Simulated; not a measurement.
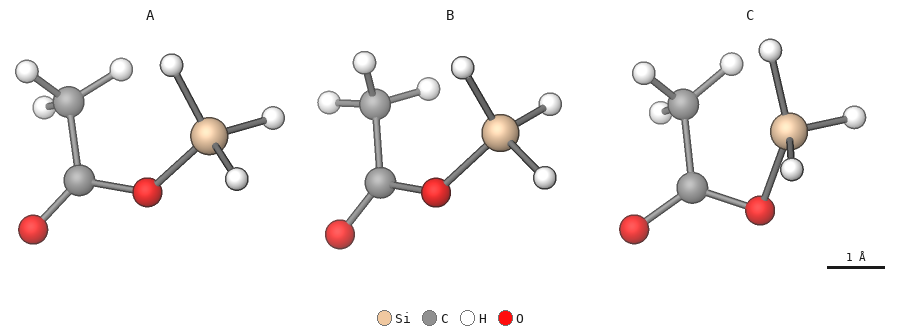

3 geometries from one relaxation of C2H6O2Si (started from a transition state, displaced along its imaginary mode), in shuffled order. A ball-and-stick model, seen at a tilt.

The calculation used an electronic-structure code, RKS PBE0-D4/def2-TZVP. (force threshold 0.005 eV/Å; at most 200 steps)

Order the frames from highest to lowest energy.

Answer. C, A, B. They are steps 0, 6, 26, at +54.6 kcal/mol, +1.72 kcal/mol relative to the last. An H atom moves most after the best rigid fit: 0.95 Å. By element the largest moves are H 0.95 Å, O 0.84 Å, Si 0.42 Å, C 0.41 Å. Among the contacts that change: C–Si 2.359 → 3.100 Å, C–Si 2.267 → 2.752 Å, C–O 1.279 → 1.354 Å, O–Si 1.729 → 1.662 Å. Among the angles between lasting bonds that change: H–Si–O 146.9° → 110.4°, Si–O–C 96.6° → 131.5°, H–Si–O 93.9° → 110.4°. Among other motions, groups turn about O–Si by about 70°, C–C by about 60°, C–O by about 40°. After 24 accepted moves (26 points after the start) the energy has fallen by 54.6 kcal/mol. Largest force component: 4.9 eV/Å at the start, 0.0014 eV/Å at the end. The line search rejected the trial steps at points 18, 25 of the run, counted from 0. The run took 93 s on 4 threads of Arm Neoverse V1, with other jobs on the host.
